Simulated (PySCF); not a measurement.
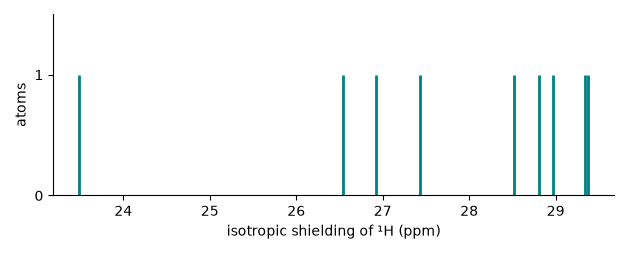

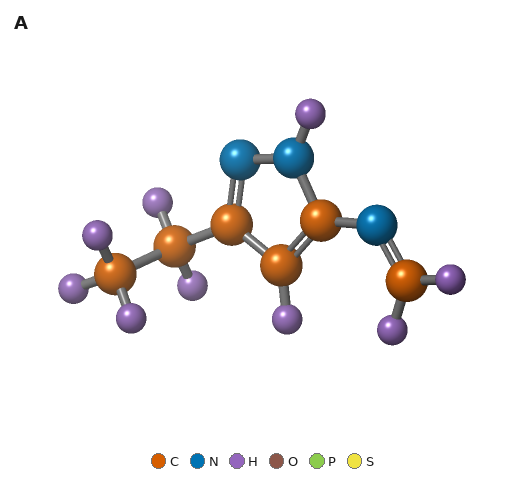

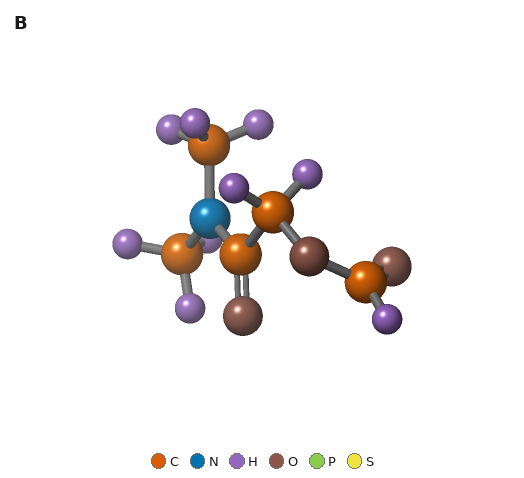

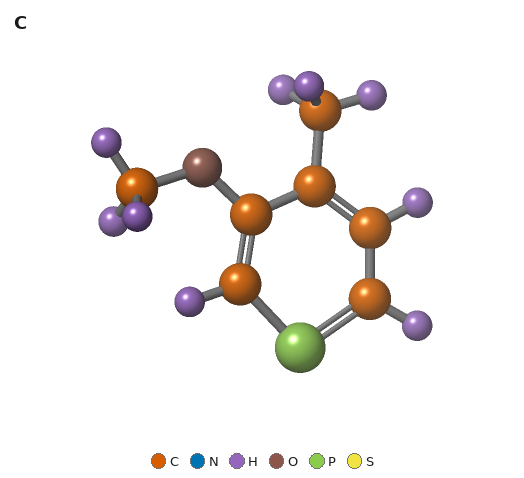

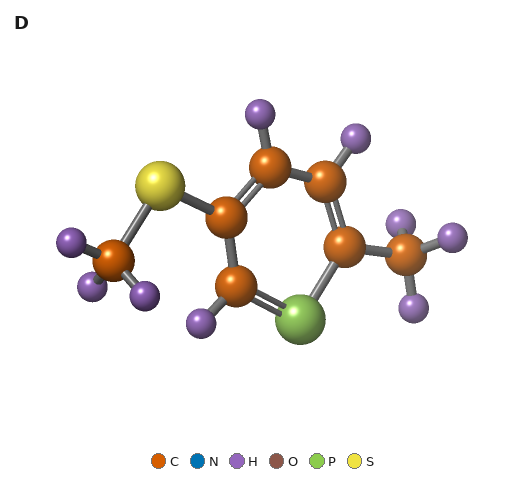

The sticks are computed shieldings of one of the molecules, for one fixed geometry (GFN2-xTB) with near-equal lines merged to their mean. Low shielding means a high chemical shift. Method: GIAO PBE0/pcSseg-1 NMR shielding, non-relativistic, gas phase (PySCF 2.14.0).

Which molecule gives this pattern?

Answer. B, `CN(C)C(=O)COC=O`. Its 9 H atoms give lines at 23.48, 26.54, 26.93, 27.43, 28.52, 28.81, 28.97, 29.34, 29.38 ppm.

Time and hardware: 4 timed runs behind this (PBE0/pcSseg-1 NMR shielding; inputs of 18 atoms) took 22 to 45 s of wall time each, on one thread of various AMD EPYC and Intel Xeon processors. The hosts were shared, so the times are rough.
